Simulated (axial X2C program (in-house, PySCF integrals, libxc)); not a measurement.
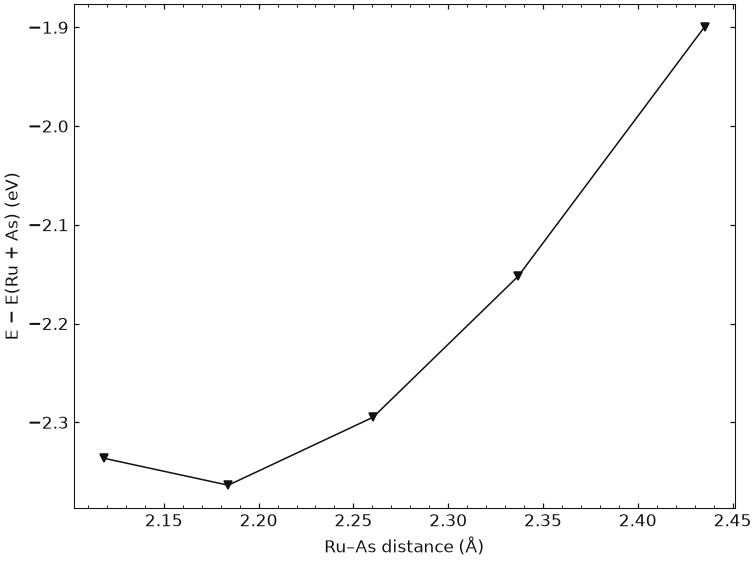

*Energy at 5 bond lengths, for one set of occupations held fixed; the line joins the points.*

The lowest point is at 2.18 Å; the points are too few or too rough near it for spectroscopic constants. The lowest point lies 2.36 eV below Ru + As.

**Relativistic diatomic calculation for RuAs**

RuAs, single determinant with Ω = 5/2. Computed at this level: PBE0, two-component X2C with atomic mean-field Coulomb and Gaunt terms, Ru dyall-cv3z, As dyall-cv3z (cores contracted) (axial X2C program (in-house, PySCF integrals, libxc)).

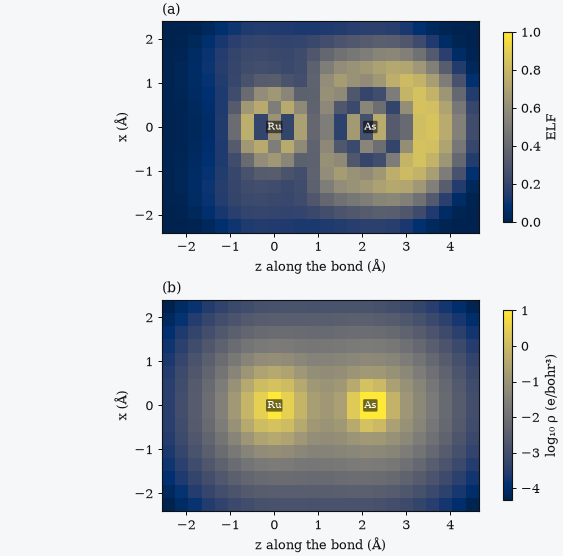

*(a) electron localisation function; (b) electron density on a logarithmic scale, in a plane that holds the axis, at 2.18 Å, on points 0.3 Å apart (one half computed, the other mirrored); the structure near the nuclei is finer than these points.*

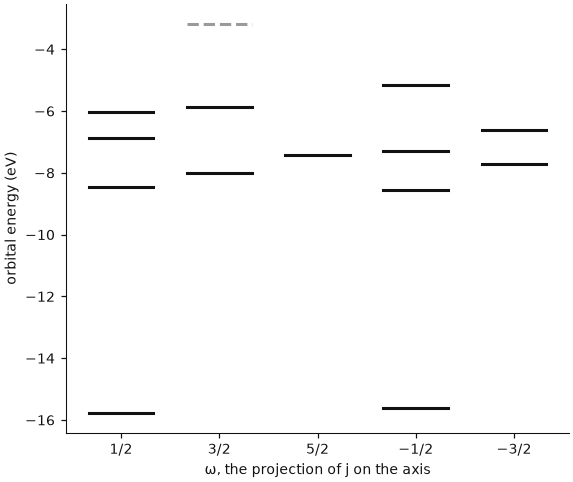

*Orbital energies near the frontier at 2.18 Å, filled (solid) and empty (dashed).*

The highest filled spinor (−1/2; 61 % As p, 18 % Ru d) lies at −5.15 eV, the lowest empty one (3/2; 58 % As p, 19 % Ru p) at −3.17 eV.

These pictures come from the run below.

### The input
```
{"zs": [44, 33], "q": 0, "bas": ["dyall-cv3z", "dyall-cv3z"], "levels": ["PBE0", "HF", "PBE50"], "cc": true, "r0": 2.46, "thr": -2.0, "nmax": 90, "npts": 10, "nst": 2, "ntry": 6}
```

The line is the task of a batch: nuclear charges, charge, bases, the levels to run, a first guess of the distance and further settings. This report covers PBE0 with spin-orbit coupling. The log is that of the reference distance 2.184 Å, started from orbitals converged before.

The run was one of a batch that the task file lists, launched with:
```bash
python <driver script> task.json out
```

### Output
```
two-component X2C + atomic mean field  PBE0
basis functions 253  fitting functions 1260  grid points 5801
iter        total energy     max residual
   1      -6788.076490323     6.43e-05
   2      -6788.076490391     1.16e-04
   3      -6788.076490483     4.53e-05
   4      -6788.076490521     1.94e-05
   5      -6788.076490537     1.73e-05
   6      -6788.076490547     1.16e-05
converged
one-electron -10089.79922176  Coulomb 3171.46776679  exact exchange -53.72106962  xc functional -164.79624361  nuclear repulsion 351.81561825  atomic mean-field constant -3.04334059
```

### The points of the curve

| R (Å) | E (hartree) | dipole (D; origin at the first atom, positive when the second is positive) | highest filled (eV) | lowest empty (eV) |
| --- | --- | --- | --- | --- |
| 2.119 | −6788.075490 | −2.35 | −5.10 | −3.12 |
| 2.184 | −6788.076491 | −2.50 | −5.15 | −3.17 |
| 2.260 | −6788.073960 | −2.67 | −5.20 | −3.20 |
| 2.337 | −6788.068715 | −2.84 | −5.23 | −3.21 |
| 2.435 | −6788.059439 | −3.04 | −5.26 | −3.20 |

### Key numbers

```tsv
quantity	value
outcome	converged
hardware	1 thread of AMD EPYC (Zen 3), 24 GiB of memory available, shared host
wall time	20 s
peak memory	0.86 GiB
```

### Notes

Limits: 5 of the 10 points asked for were kept.
